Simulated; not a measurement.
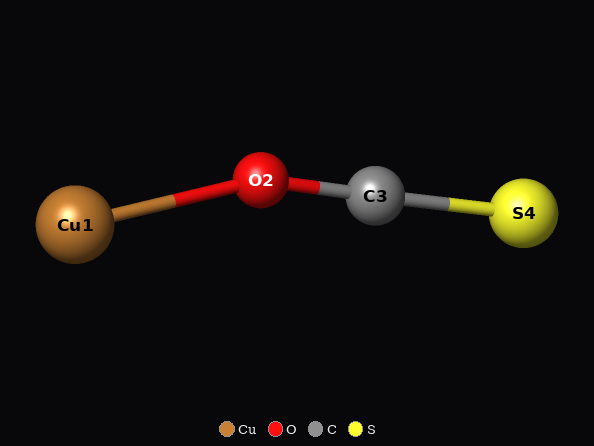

The species has charge +1 and is a spin singlet. Harmonic vibrations computed with RKS PBE0-D4/def2-TZVP at a stationary point of the same level. Other spin states may lie lower.

**Minimum or transition state?**

A minimum: no imaginary frequency, and the lowest mode lies at 41 cm⁻¹.

**How many vibrational modes are there, and where do they lie?**

6 modes: 41, 252, 513, 519, 976, 2076 cm⁻¹.

The PBE0-D4/def2-TZVP vibrational analysis behind this (4 atoms in its input) took 15 s of wall time on 4 threads of Intel Xeon 6975P-C. The host was shared with other jobs. The program was a development build.
